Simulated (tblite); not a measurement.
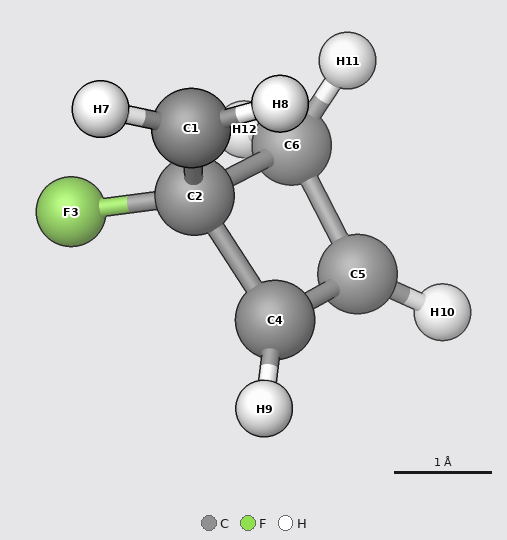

Fig. 1: The input geometry (ball-and-stick view, seen at an oblique angle; atoms are numbered from 1 in the order of the input). Bond lengths as drawn: C–C 1.33 to 1.58 Å, C–F 1.38 Å and C–H 1.07 to 1.09 Å.

**C5H6F: frequency calculation**

C5H6F, multiplicity 2, computed with GFN2-xTB harmonic vibrations, gas phase (tblite 0.8.0).

It belongs to a series of runs on one base structure; here: H removed from sp3 C.

Output:
```
mode    cm-1     km/mol
  1     155.5      3.59
  2     180.3      1.12
  3     283.6      3.56
  4     366.8      3.94
  5     410.7      2.16
  6     467.6      6.20
  7     496.9     49.49
  8     681.2     10.54
  9     786.2     31.38
 10     818.7      0.56
 11     874.2     10.10
 12     877.6     22.28
 13     916.2      6.66
 14     945.4     10.54
 15    1009.4      2.69
 16    1033.1      2.13
 17    1050.5     10.29
 18    1163.0     55.03
 19    1179.4     24.85
 20    1218.1      9.64
 21    1236.9     18.79
 22    1366.5      6.35
 23    1430.7      4.66
 24    1655.3      2.64
 25    3004.4     23.16
 26    3012.0     17.14
 27    3126.5     21.32
 28    3147.6     34.50
 29    3152.9      4.38
 30    3206.4     14.08
```

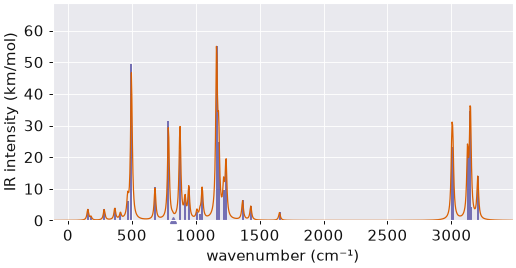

Fig. 2: Harmonic infrared spectrum, unscaled: sticks (degenerate modes added up, dark ones marked on the axis) with a Lorentzian envelope of 16 cm⁻¹ full width, scaled to the tallest stick. 30 modes from 156 to 3206 cm⁻¹, none imaginary. The strongest line is at 1163 cm⁻¹ (55 km/mol).

This output came from the following input.

The input:
```
{"job": {"kind": "ir", "xc": "GFN2-xTB", "basis": "xTB"}, "charge": 0, "multiplicity": 2}
C      1.612533     0.089396    -0.600229
C      0.519408     0.127800     0.351832
F      0.960497     0.560785     1.587598
C     -0.358462    -1.126662     0.440114
C     -1.457703    -0.503320     0.035304
C     -0.813580     0.847786    -0.084174
H      2.618287     0.252954    -0.270834
H      1.415452    -0.175621    -1.618607
H     -0.097036    -2.129915     0.715665
H     -2.467224    -0.818250    -0.153036
H     -0.791623     1.290863    -1.077578
H     -1.139351     1.583498     0.647919
```

The first line tells a small driver script what to run in tblite; the rest is the geometry in Å.

Command:
```bash
OMP_NUM_THREADS=1 python <driver script> task.json out
```

Results in brief:

- outcome: converged
- total energy: −499.4366 eV
- zero-point energy: 56.1160 kcal/mol
- hardware: 1 CPU thread, shared host
- peak memory: 0.18 GiB

Cost: the GFN2-xTB harmonic vibrations run behind this (12 atoms in its input) needed 0.34 s on one thread of Arm Neoverse N1. The machine was shared with other jobs, which can slow a run.
